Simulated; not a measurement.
## Molecular dynamics of C₂H₇Al (part 1 of 3)

- system: C₂H₇Al
- method: RKS BLYP-D4/def2-SVPD

It belongs to a series of runs on one base structure; here: dynamics from the highest image of the converged band. Figures and captions count atoms from 1; the log counts them from 0 in places.

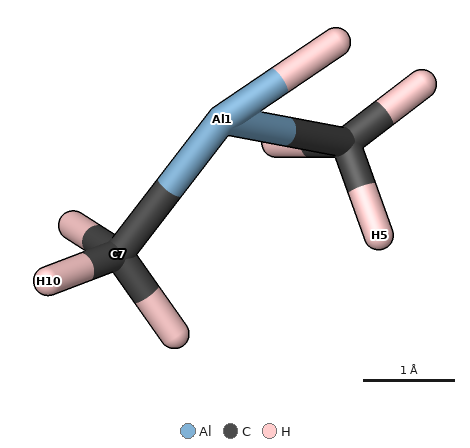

*The structure as given in the input (stick view, seen at a tilt; atoms are numbered from 1 in the order of the input). Sticks mark near contacts.*

Input file:
```yaml
crystal:
  periodic: [false, false, false]
  atoms:
    - { symbol: Al, position_ang: [0.655205, -0.080441, -0.882332] }
    - { symbol: C, position_ang: [0.891126, -0.063817, 1.454487] }
    - { symbol: H, position_ang: [0.143899, -0.834149, 1.733153] }
    - { symbol: H, position_ang: [1.82789, -0.221501, 2.014598] }
    - { symbol: H, position_ang: [0.5071, 0.958742, 1.648861] }
    - { symbol: H, position_ang: [1.970581, -0.248216, -0.003273] }
    - { symbol: C, position_ang: [-1.313728, 0.106315, -0.690881] }
    - { symbol: H, position_ang: [-1.701436, -0.818654, -0.214668] }
    - { symbol: H, position_ang: [-1.553545, 0.948707, -0.011034] }
    - { symbol: H, position_ang: [-1.842992, 0.253016, -1.648612] }
basis:
  gaussian: { orbitals: def2-SVPD }
hamiltonian:
  xc: blyp
  dispersion: d4
md:
  timestep: 0.5
  n_steps: 200
  ensemble: nve
  temperature: 100.0
  initial_velocities: maxwell_boltzmann
  seed: 2172
```

Hardware: 4 threads of Arm Neoverse V2, 24 GiB of memory available, shared host.

Command:
```bash
dft run input.yaml --threads 4 --pin off --max-ram 5120MiB --backend cpu --events-out ev --progress --plain --runs-dir out
```

Log:
```
Engine: dft, aarch64-unknown-linux-gnu
Functional definition: BLYP
  parameter beta = 0.0042
  parameter a = 0.04918
  parameter b = 0.132
  parameter c = 0.2533
  parameter d = 0.349
  exchange = b88_x(beta = beta)
  correlation = lyp_c(a = a, b = b, c = c, d = d)
1015 factors; their error is unknown
mean field evaluation 1: about -8755.9622 eV, gradient 8.7e1 eV
mean field evaluation 2: about -8642.2302 eV, gradient 1.5e2 eV
mean field evaluation 4: about -8769.2542 eV, gradient 4.5e1 eV
mean field evaluation 8: about -8777.2558 eV, gradient 2.2e-1 eV
mean field evaluation 16: about -8777.1980 eV, gradient 4.3e-4 eV
mean field -8777.19795544 eV, -322.5560754638 hartree, gradient 8.1e-5 eV, S^2 0.000000; 0 other end points of the search recorded, 0 dependent functions left out
the calculation of the forces begins
reference -8777.19833237 eV, -322.5560893161 hartree; 16, 16 occupied and 104, 104 virtual orbitals, 1015 factors
md step     0: t =     0.00 fs  T =   100.0 K  F+E_penalty+E_count = -8777.53099122 eV  E_kin = 0.103408 eV  conserved = -8777.42758322 eV  (31 SCF iters)
these checks for a lower state are left out or cut short: starts, cluster_reference, orbital_swaps, neighbouring_geometries, increment
1015 factors; their error is unknown
mean field -8777.19628843 eV, -322.5560142026 hartree, gradient 2.1e-5 eV, S^2 0.000000; 0 other end points of the search recorded, 0 dependent functions left out
the calculation of the forces begins
reference -8777.19666554 eV, -322.5560280612 hartree; 16, 16 occupied and 104, 104 virtual orbitals, 1015 factors
md step     1: t =     0.50 fs  T =    98.3 K  F+E_penalty+E_count = -8777.52919399 eV  E_kin = 0.101638 eV  conserved = -8777.42755622 eV  (32 SCF iters)
[... from here on the SCF iterations and repeated set-up lines of each step are left out, up to the last step ...]
md step     2: t =     1.00 fs  T =    93.8 K  F+E_penalty+E_count = -8777.52443756 eV  E_kin = 0.096963 eV  conserved = -8777.42747417 eV  (32 SCF iters)
md step     3: t =     1.50 fs  T =    87.7 K  F+E_penalty+E_count = -8777.51801899 eV  E_kin = 0.090659 eV  conserved = -8777.42736037 eV  (32 SCF iters)
md step     4: t =     2.00 fs  T =    81.7 K  F+E_penalty+E_count = -8777.51172233 eV  E_kin = 0.084471 eV  conserved = -8777.42725125 eV  (32 SCF iters)
md step     5: t =     2.50 fs  T =    77.4 K  F+E_penalty+E_count = -8777.50725185 eV  E_kin = 0.080069 eV  conserved = -8777.42718313 eV  (32 SCF iters)
md step     6: t =     3.00 fs  T =    75.9 K  F+E_penalty+E_count = -8777.50567338 eV  E_kin = 0.078497 eV  conserved = -8777.42717658 eV  (33 SCF iters)
md step     7: t =     3.50 fs  T =    77.2 K  F+E_penalty+E_count = -8777.50709851 eV  E_kin = 0.079871 eV  conserved = -8777.42722733 eV  (32 SCF iters)
md step     8: t =     4.00 fs  T =    80.7 K  F+E_penalty+E_count = -8777.51074810 eV  E_kin = 0.083439 eV  conserved = -8777.42730893 eV  (34 SCF iters)
md step     9: t =     4.50 fs  T =    85.1 K  F+E_penalty+E_count = -8777.51535603 eV  E_kin = 0.087971 eV  conserved = -8777.42738537 eV  (34 SCF iters)
md step    10: t =     5.00 fs  T =    89.3 K  F+E_penalty+E_count = -8777.51972392 eV  E_kin = 0.092298 eV  conserved = -8777.42742621 eV  (34 SCF iters)
md step    11: t =     5.50 fs  T =    92.6 K  F+E_penalty+E_count = -8777.52319745 eV  E_kin = 0.095781 eV  conserved = -8777.42741660 eV  (33 SCF iters)
md step    12: t =     6.00 fs  T =    95.3 K  F+E_penalty+E_count = -8777.52590689 eV  E_kin = 0.098548 eV  conserved = -8777.42735939 eV  (34 SCF iters)
md step    13: t =     6.50 fs  T =    98.1 K  F+E_penalty+E_count = -8777.52873240 eV  E_kin = 0.101461 eV  conserved = -8777.42727104 eV  (34 SCF iters)
md step    14: t =     7.00 fs  T =   102.4 K  F+E_penalty+E_count = -8777.53305289 eV  E_kin = 0.105878 eV  conserved = -8777.42717468 eV  (34 SCF iters)
md step    15: t =     7.50 fs  T =   109.6 K  F+E_penalty+E_count = -8777.54038436 eV  E_kin = 0.113291 eV  conserved = -8777.42709323 eV  (33 SCF iters)
md step    16: t =     8.00 fs  T =   120.9 K  F+E_penalty+E_count = -8777.55201671 eV  E_kin = 0.124973 eV  conserved = -8777.42704398 eV  (34 SCF iters)
md step    17: t =     8.50 fs  T =   137.0 K  F+E_penalty+E_count = -8777.56873734 eV  E_kin = 0.141702 eV  conserved = -8777.42703521 eV  (34 SCF iters)
md step    18: t =     9.00 fs  T =   158.2 K  F+E_penalty+E_count = -8777.59069904 eV  E_kin = 0.163635 eV  conserved = -8777.42706453 eV  (33 SCF iters)
md step    19: t =     9.50 fs  T =   184.1 K  F+E_penalty+E_count = -8777.61745915 eV  E_kin = 0.190340 eV  conserved = -8777.42711935 eV  (33 SCF iters)
md step    20: t =    10.00 fs  T =   213.7 K  F+E_penalty+E_count = -8777.64818336 eV  E_kin = 0.221004 eV  conserved = -8777.42717930 eV  (33 SCF iters, 3 dispersion substeps)
md step    21: t =    10.50 fs  T =   246.4 K  F+E_penalty+E_count = -8777.68197437 eV  E_kin = 0.254754 eV  conserved = -8777.42721992 eV  (32 SCF iters, 3 dispersion substeps)
md step    22: t =    11.00 fs  T =   281.4 K  F+E_penalty+E_count = -8777.71825784 eV  E_kin = 0.291038 eV  conserved = -8777.42721964 eV  (33 SCF iters, 3 dispersion substeps)
md step    23: t =    11.50 fs  T =   319.1 K  F+E_penalty+E_count = -8777.75712249 eV  E_kin = 0.329956 eV  conserved = -8777.42716654 eV  (32 SCF iters, 3 dispersion substeps)
md step    24: t =    12.00 fs  T =   360.2 K  F+E_penalty+E_count = -8777.79950410 eV  E_kin = 0.372439 eV  conserved = -8777.42706531 eV  (33 SCF iters, 3 dispersion substeps)
md step    25: t =    12.50 fs  T =   406.3 K  F+E_penalty+E_count = -8777.84711363 eV  E_kin = 0.420175 eV  conserved = -8777.42693887 eV  (33 SCF iters, 3 dispersion substeps)
md step    26: t =    13.00 fs  T =   459.6 K  F+E_penalty+E_count = -8777.90207964 eV  E_kin = 0.475255 eV  conserved = -8777.42682488 eV  (32 SCF iters, 3 dispersion substeps)
md step    27: t =    13.50 fs  T =   521.8 K  F+E_penalty+E_count = -8777.96637479 eV  E_kin = 0.539611 eV  conserved = -8777.42676366 eV  (32 SCF iters, 3 dispersion substeps)
md step    28: t =    14.00 fs  T =   594.2 K  F+E_penalty+E_count = -8778.04120733 eV  E_kin = 0.614424 eV  conserved = -8777.42678376 eV  (34 SCF iters, 3 dispersion substeps)
md step    29: t =    14.50 fs  T =   676.6 K  F+E_penalty+E_count = -8778.12659737 eV  E_kin = 0.699706 eV  conserved = -8777.42689160 eV  (34 SCF iters, 3 dispersion substeps)
md step    30: t =    15.00 fs  T =   768.0 K  F+E_penalty+E_count = -8778.22129108 eV  E_kin = 0.794220 eV  conserved = -8777.42707124 eV  (33 SCF iters, 3 dispersion substeps)
md step    31: t =    15.50 fs  T =   866.2 K  F+E_penalty+E_count = -8778.32301607 eV  E_kin = 0.895723 eV  conserved = -8777.42729284 eV  (33 SCF iters, 3 dispersion substeps)
md step    32: t =    16.00 fs  T =   968.4 K  F+E_penalty+E_count = -8778.42894512 eV  E_kin = 1.001420 eV  conserved = -8777.42752533 eV  (33 SCF iters, 3 dispersion substeps)
md step    33: t =    16.50 fs  T =  1071.9 K  F+E_penalty+E_count = -8778.53618301 eV  E_kin = 1.108440 eV  conserved = -8777.42774295 eV  (30 SCF iters, 3 dispersion substeps)
md step    34: t =    17.00 fs  T =  1174.2 K  F+E_penalty+E_count = -8778.64214538 eV  E_kin = 1.214215 eV  conserved = -8777.42793072 eV  (30 SCF iters, 3 dispersion substeps)
md step    35: t =    17.50 fs  T =  1273.3 K  F+E_penalty+E_count = -8778.74476280 eV  E_kin = 1.316680 eV  conserved = -8777.42808321 eV  (32 SCF iters, 3 dispersion substeps)
md step    36: t =    18.00 fs  T =  1367.7 K  F+E_penalty+E_count = -8778.84252057 eV  E_kin = 1.414317 eV  conserved = -8777.42820377 eV  (33 SCF iters, 3 dispersion substeps)
md step    37: t =    18.50 fs  T =  1456.4 K  F+E_penalty+E_count = -8778.93436286 eV  E_kin = 1.506060 eV  conserved = -8777.42830243 eV  (33 SCF iters, 3 dispersion substeps)
md step    38: t =    19.00 fs  T =  1538.7 K  F+E_penalty+E_count = -8779.01951214 eV  E_kin = 1.591121 eV  conserved = -8777.42839077 eV  (31 SCF iters, 3 dispersion substeps)
md step    39: t =    19.50 fs  T =  1613.8 K  F+E_penalty+E_count = -8779.09727575 eV  E_kin = 1.668797 eV  conserved = -8777.42847873 eV  (29 SCF iters, 3 dispersion substeps)
md step    40: t =    20.00 fs  T =  1681.0 K  F+E_penalty+E_count = -8779.16689740 eV  E_kin = 1.738328 eV  conserved = -8777.42856962 eV  (33 SCF iters, 3 dispersion substeps)
md step    41: t =    20.50 fs  T =  1739.6 K  F+E_penalty+E_count = -8779.22750673 eV  E_kin = 1.798845 eV  conserved = -8777.42866202 eV  (31 SCF iters, 3 dispersion substeps)
md step    42: t =    21.00 fs  T =  1788.5 K  F+E_penalty+E_count = -8779.27816603 eV  E_kin = 1.849419 eV  conserved = -8777.42874733 eV  (31 SCF iters, 3 dispersion substeps)
md step    43: t =    21.50 fs  T =  1826.9 K  F+E_penalty+E_count = -8779.31800921 eV  E_kin = 1.889197 eV  conserved = -8777.42881240 eV  (31 SCF iters, 3 dispersion substeps)
md step    44: t =    22.00 fs  T =  1854.4 K  F+E_penalty+E_count = -8779.34642412 eV  E_kin = 1.917582 eV  conserved = -8777.42884250 eV  (31 SCF iters, 3 dispersion substeps)
md step    45: t =    22.50 fs  T =  1870.6 K  F+E_penalty+E_count = -8779.36321836 eV  E_kin = 1.934394 eV  conserved = -8777.42882466 eV  (30 SCF iters, 3 dispersion substeps)
md step    46: t =    23.00 fs  T =  1876.0 K  F+E_penalty+E_count = -8779.36872857 eV  E_kin = 1.939977 eV  conserved = -8777.42875175 eV  (32 SCF iters, 3 dispersion substeps)
md step    47: t =    23.50 fs  T =  1871.5 K  F+E_penalty+E_count = -8779.36386602 eV  E_kin = 1.935239 eV  conserved = -8777.42862660 eV  (32 SCF iters, 3 dispersion substeps)
md step    48: t =    24.00 fs  T =  1858.3 K  F+E_penalty+E_count = -8779.35012408 eV  E_kin = 1.921657 eV  conserved = -8777.42846738 eV  (31 SCF iters, 3 dispersion substeps)
md step    49: t =    24.50 fs  T =  1838.5 K  F+E_penalty+E_count = -8779.32950629 eV  E_kin = 1.901199 eV  conserved = -8777.42830689 eV  (32 SCF iters, 3 dispersion substeps)
md step    50: t =    25.00 fs  T =  1814.2 K  F+E_penalty+E_count = -8779.30423329 eV  E_kin = 1.876051 eV  conserved = -8777.42818255 eV  (31 SCF iters, 3 dispersion substeps)
md step    51: t =    25.50 fs  T =  1787.2 K  F+E_penalty+E_count = -8779.27620997 eV  E_kin = 1.848091 eV  conserved = -8777.42811928 eV  (31 SCF iters, 3 dispersion substeps)
md step    52: t =    26.00 fs  T =  1758.5 K  F+E_penalty+E_count = -8779.24654389 eV  E_kin = 1.818428 eV  conserved = -8777.42811617 eV  (32 SCF iters, 3 dispersion substeps)
md step    53: t =    26.50 fs  T =  1728.4 K  F+E_penalty+E_count = -8779.21544540 eV  E_kin = 1.787297 eV  conserved = -8777.42814835 eV  (31 SCF iters, 3 dispersion substeps)
md step    54: t =    27.00 fs  T =  1696.6 K  F+E_penalty+E_count = -8779.18255022 eV  E_kin = 1.754370 eV  conserved = -8777.42818023 eV  (32 SCF iters, 3 dispersion substeps)
md step    55: t =    27.50 fs  T =  1662.6 K  F+E_penalty+E_count = -8779.14745738 eV  E_kin = 1.719277 eV  conserved = -8777.42818080 eV  (31 SCF iters, 3 dispersion substeps)
md step    56: t =    28.00 fs  T =  1626.6 K  F+E_penalty+E_count = -8779.11021630 eV  E_kin = 1.682081 eV  conserved = -8777.42813508 eV  (33 SCF iters, 3 dispersion substeps)
md step    57: t =    28.50 fs  T =  1589.4 K  F+E_penalty+E_count = -8779.07157410 eV  E_kin = 1.643527 eV  conserved = -8777.42804674 eV  (33 SCF iters, 3 dispersion substeps)
md step    58: t =    29.00 fs  T =  1552.1 K  F+E_penalty+E_count = -8779.03292768 eV  E_kin = 1.604993 eV  conserved = -8777.42793485 eV  (29 SCF iters, 3 dispersion substeps)
md step    59: t =    29.50 fs  T =  1516.5 K  F+E_penalty+E_count = -8778.99603254 eV  E_kin = 1.568207 eV  conserved = -8777.42782557 eV  (30 SCF iters, 3 dispersion substeps)
md step    60: t =    30.00 fs  T =  1484.3 K  F+E_penalty+E_count = -8778.96258589 eV  E_kin = 1.534841 eV  conserved = -8777.42774490 eV  (31 SCF iters, 3 dispersion substeps)
md step    61: t =    30.50 fs  T =  1456.5 K  F+E_penalty+E_count = -8778.93380379 eV  E_kin = 1.506091 eV  conserved = -8777.42771238 eV  (32 SCF iters, 3 dispersion substeps)
md step    62: t =    31.00 fs  T =  1433.5 K  F+E_penalty+E_count = -8778.91008955 eV  E_kin = 1.482352 eV  conserved = -8777.42773741 eV  (31 SCF iters, 3 dispersion substeps)
md step    63: t =    31.50 fs  T =  1414.8 K  F+E_penalty+E_count = -8778.89085426 eV  E_kin = 1.463036 eV  conserved = -8777.42781795 eV  (33 SCF iters, 3 dispersion substeps)
md step    64: t =    32.00 fs  T =  1398.9 K  F+E_penalty+E_count = -8778.87453397 eV  E_kin = 1.446594 eV  conserved = -8777.42793999 eV  (32 SCF iters, 3 dispersion substeps)
md step    65: t =    32.50 fs  T =  1383.7 K  F+E_penalty+E_count = -8778.85888993 eV  E_kin = 1.430814 eV  conserved = -8777.42807612 eV  (33 SCF iters, 3 dispersion substeps)
md step    66: t =    33.00 fs  T =  1367.0 K  F+E_penalty+E_count = -8778.84173084 eV  E_kin = 1.413542 eV  conserved = -8777.42818863 eV  (32 SCF iters, 3 dispersion substeps)
md step    67: t =    33.50 fs  T =  1347.7 K  F+E_penalty+E_count = -8778.82192226 eV  E_kin = 1.393677 eV  conserved = -8777.42824533 eV  (33 SCF iters, 3 dispersion substeps)
md step    68: t =    34.00 fs  T =  1326.4 K  F+E_penalty+E_count = -8778.79988633 eV  E_kin = 1.371643 eV  conserved = -8777.42824365 eV  (33 SCF iters, 3 dispersion substeps)
md step    69: t =    34.50 fs  T =  1304.2 K  F+E_penalty+E_count = -8778.77690763 eV  E_kin = 1.348695 eV  conserved = -8777.42821227 eV  (30 SCF iters, 3 dispersion substeps)
md step    70: t =    35.00 fs  T =  1282.1 K  F+E_penalty+E_count = -8778.75399705 eV  E_kin = 1.325810 eV  conserved = -8777.42818755 eV  (30 SCF iters, 3 dispersion substeps)
md step    71: t =    35.50 fs  T =  1260.2 K  F+E_penalty+E_count = -8778.73136609 eV  E_kin = 1.303164 eV  conserved = -8777.42820244 eV  (30 SCF iters, 3 dispersion substeps)
md step    72: t =    36.00 fs  T =  1237.9 K  F+E_penalty+E_count = -8778.70837586 eV  E_kin = 1.280091 eV  conserved = -8777.42828462 eV  (30 SCF iters, 3 dispersion substeps)
md step    73: t =    36.50 fs  T =  1213.7 K  F+E_penalty+E_count = -8778.68345997 eV  E_kin = 1.255014 eV  conserved = -8777.42844645 eV  (30 SCF iters, 3 dispersion substeps)
md step    74: t =    37.00 fs  T =  1185.0 K  F+E_penalty+E_count = -8778.65404807 eV  E_kin = 1.225376 eV  conserved = -8777.42867180 eV  (31 SCF iters, 3 dispersion substeps)
md step    75: t =    37.50 fs  T =  1148.8 K  F+E_penalty+E_count = -8778.61681023 eV  E_kin = 1.187900 eV  conserved = -8777.42891005 eV  (31 SCF iters, 3 dispersion substeps)
md step    76: t =    38.00 fs  T =  1101.8 K  F+E_penalty+E_count = -8778.56840502 eV  E_kin = 1.139321 eV  conserved = -8777.42908367 eV  (30 SCF iters, 3 dispersion substeps)
md step    77: t =    38.50 fs  T =  1042.0 K  F+E_penalty+E_count = -8778.50665146 eV  E_kin = 1.077548 eV  conserved = -8777.42910391 eV  (31 SCF iters, 3 dispersion substeps)
md step    78: t =    39.00 fs  T =   969.9 K  F+E_penalty+E_count = -8778.43185779 eV  E_kin = 1.002960 eV  conserved = -8777.42889750 eV  (31 SCF iters, 3 dispersion substeps)
md step    79: t =    39.50 fs  T =   889.2 K  F+E_penalty+E_count = -8778.34790758 eV  E_kin = 0.919477 eV  conserved = -8777.42843094 eV  (31 SCF iters, 3 dispersion substeps)
md step    80: t =    40.00 fs  T =   807.4 K  F+E_penalty+E_count = -8778.26269111 eV  E_kin = 0.834950 eV  conserved = -8777.42774123 eV  (31 SCF iters, 3 dispersion substeps)
md step    81: t =    40.50 fs  T =   735.4 K  F+E_penalty+E_count = -8778.18746058 eV  E_kin = 0.760512 eV  conserved = -8777.42694885 eV  (32 SCF iters, 3 dispersion substeps)
md step    82: t =    41.00 fs  T =   685.3 K  F+E_penalty+E_count = -8778.13490709 eV  E_kin = 0.708664 eV  conserved = -8777.42624294 eV  (33 SCF iters, 3 dispersion substeps)
md step    83: t =    41.50 fs  T =   667.7 K  F+E_penalty+E_count = -8778.11622933 eV  E_kin = 0.690405 eV  conserved = -8777.42582455 eV  (31 SCF iters, 3 dispersion substeps)
md step    84: t =    42.00 fs  T =   688.8 K  F+E_penalty+E_count = -8778.13807264 eV  E_kin = 0.712248 eV  conserved = -8777.42582487 eV  (32 SCF iters, 3 dispersion substeps)
md step    85: t =    42.50 fs  T =   748.8 K  F+E_penalty+E_count = -8778.20054791 eV  E_kin = 0.774303 eV  conserved = -8777.42624506 eV  (31 SCF iters, 3 dispersion substeps)
md step    86: t =    43.00 fs  T =   841.6 K  F+E_penalty+E_count = -8778.29720234 eV  E_kin = 0.870243 eV  conserved = -8777.42695955 eV  (32 SCF iters, 3 dispersion substeps)
md step    87: t =    43.50 fs  T =   956.5 K  F+E_penalty+E_count = -8778.41689978 eV  E_kin = 0.989121 eV  conserved = -8777.42777917 eV  (32 SCF iters, 3 dispersion substeps)
md step    88: t =    44.00 fs  T =  1081.3 K  F+E_penalty+E_count = -8778.54669936 eV  E_kin = 1.118171 eV  conserved = -8777.42852789 eV  (32 SCF iters, 3 dispersion substeps)
md step    89: t =    44.50 fs  T =  1204.4 K  F+E_penalty+E_count = -8778.67458061 eV  E_kin = 1.245487 eV  conserved = -8777.42909369 eV  (32 SCF iters, 3 dispersion substeps)
md step    90: t =    45.00 fs  T =  1316.9 K  F+E_penalty+E_count = -8778.79124175 eV  E_kin = 1.361807 eV  conserved = -8777.42943514 eV  (32 SCF iters, 3 dispersion substeps)
md step    91: t =    45.50 fs  T =  1413.1 K  F+E_penalty+E_count = -8778.89080308 eV  E_kin = 1.461234 eV  conserved = -8777.42956914 eV  (33 SCF iters, 3 dispersion substeps)
md step    92: t =    46.00 fs  T =  1490.3 K  F+E_penalty+E_count = -8778.97062644 eV  E_kin = 1.541083 eV  conserved = -8777.42954343 eV  (33 SCF iters, 3 dispersion substeps)
md step    93: t =    46.50 fs  T =  1548.4 K  F+E_penalty+E_count = -8779.03061758 eV  E_kin = 1.601198 eV  conserved = -8777.42941916 eV  (33 SCF iters, 3 dispersion substeps)
md step    94: t =    47.00 fs  T =  1588.9 K  F+E_penalty+E_count = -8779.07230952 eV  E_kin = 1.643053 eV  conserved = -8777.42925668 eV  (33 SCF iters, 3 dispersion substeps)
md step    95: t =    47.50 fs  T =  1613.9 K  F+E_penalty+E_count = -8779.09796728 eV  E_kin = 1.668863 eV  conserved = -8777.42910471 eV  (32 SCF iters, 3 dispersion substeps)
md step    96: t =    48.00 fs  T =  1625.5 K  F+E_penalty+E_count = -8779.10990768 eV  E_kin = 1.680918 eV  conserved = -8777.42898953 eV  (33 SCF iters, 3 dispersion substeps)
md step    97: t =    48.50 fs  T =  1625.8 K  F+E_penalty+E_count = -8779.11014251 eV  E_kin = 1.681228 eV  conserved = -8777.42891472 eV  (31 SCF iters, 3 dispersion substeps)
md step    98: t =    49.00 fs  T =  1616.2 K  F+E_penalty+E_count = -8779.10018778 eV  E_kin = 1.671317 eV  conserved = -8777.42887088 eV  (32 SCF iters, 3 dispersion substeps)
md step    99: t =    49.50 fs  T =  1597.5 K  F+E_penalty+E_count = -8779.08073712 eV  E_kin = 1.651904 eV  conserved = -8777.42883284 eV  (32 SCF iters, 3 dispersion substeps)
md step   100: t =    50.00 fs  T =  1569.2 K  F+E_penalty+E_count = -8779.05143099 eV  E_kin = 1.622675 eV  conserved = -8777.42875575 eV  (32 SCF iters, 3 dispersion substeps)
md step   101: t =    50.50 fs  T =  1531.0 K  F+E_penalty+E_count = -8779.01174327 eV  E_kin = 1.583143 eV  conserved = -8777.42859989 eV  (32 SCF iters, 3 dispersion substeps)
md step   102: t =    51.00 fs  T =  1483.8 K  F+E_penalty+E_count = -8778.96272920 eV  E_kin = 1.534359 eV  conserved = -8777.42837056 eV  (31 SCF iters, 3 dispersion substeps)
```

The BLYP-D4/def2-SVPD dynamics run behind this (10 atoms in its input) took 3.4 min of wall time on 4 threads of Arm Neoverse V2. The machine was shared, and the program was a development build.
